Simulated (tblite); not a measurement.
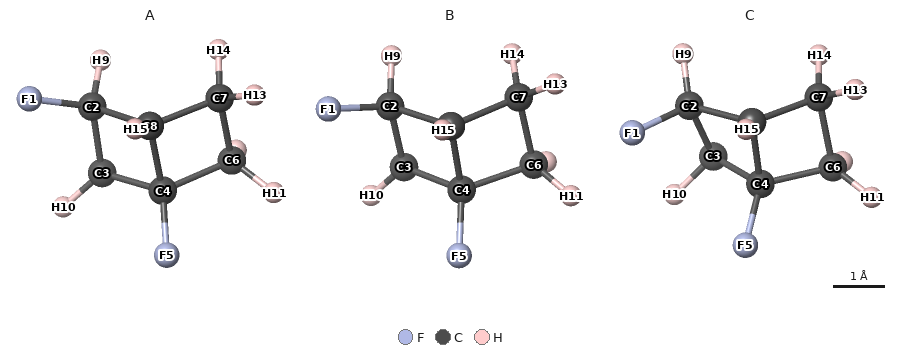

3 geometries from one relaxation of C6H7F2 (multiplicity 2), in shuffled order. A ball-and-stick model, seen at a tilt.

Level of theory: GFN2-xTB geometry optimisation, gas phase (tblite). 

Put them in the order of the run, from the start to the converged end.

Answer. C, B, A. They are steps 0, 24, 67, at +21.0 kcal/mol, +1.12 kcal/mol relative to the last. The largest move after the best rigid fit is that of an F atom, 0.69 Å. By element the largest moves are F 0.69 Å, H 0.52 Å, C 0.47 Å. Among the contacts that change: C–C 1.496 → 1.560 Å, C–C 1.487 → 1.546 Å, C–C 1.535 → 1.494 Å, C–H 1.111 → 1.072 Å. Bond angles that change, for instance: C–C–H 111.7° → 127.2°, C–C–H 114.5° → 126.7°, F–C–H 113.8° → 105.7°. Over 67 geometry steps the energy falls by 21.0 kcal/mol. The run took 0.37 s on 1 thread of Intel(R) Xeon(R) CPU @ 2.60GHz (shared host).
